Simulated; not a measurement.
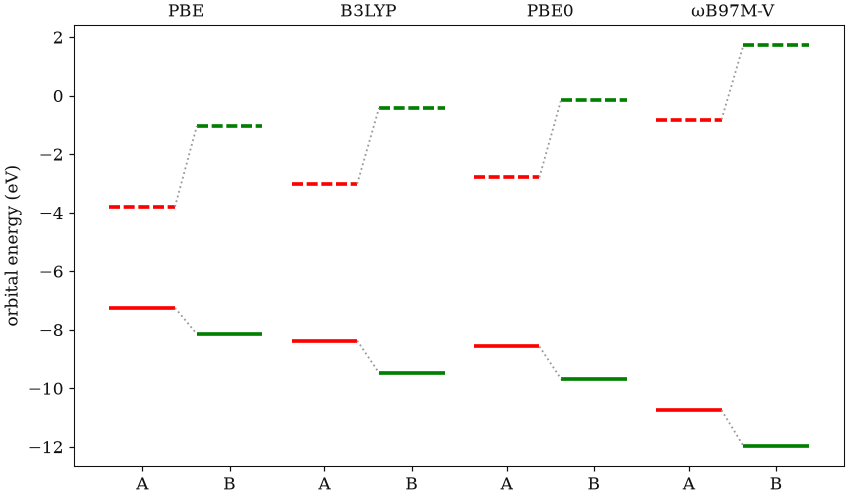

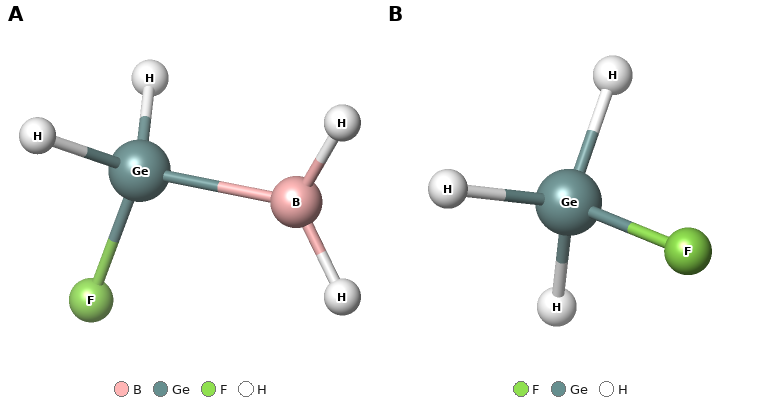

One change: A, BGeH₄F (SMILES [BH2][GeH2][F]), becomes B, GeH₃F (SMILES [F][GeH3]). BH₂ on Ge is replaced by H. HOMO (solid) and LUMO (dashed) computed in def2-TZVPP at PBE0-D4/def2-TZVP geometries, both minima by their frequencies, gas phase. Empty levels above zero depend strongly on the basis.

> What does the change do to HOMO and LUMO?

PBE: the HOMO falls by 0.89 eV, the LUMO rises by 2.76 eV, and the separation goes from 3.45 to 7.10 eV. B3LYP: the HOMO falls by 1.10 eV, the LUMO rises by 2.59 eV, and the separation goes from 5.36 to 9.05 eV. PBE0: the HOMO falls by 1.12 eV, the LUMO rises by 2.65 eV, and the separation goes from 5.78 to 9.55 eV. ωB97M-V: the HOMO falls by 1.22 eV, the LUMO rises by 2.54 eV, and the separation goes from 9.93 to 13.69 eV.

> Do the functionals agree on the effect?

They agree on the direction for both levels; the HOMO shift lies between −1.22 and −0.89 eV and the LUMO shift between 2.54 and 2.76 eV, while the separations themselves differ by up to 6.6 eV between functionals.
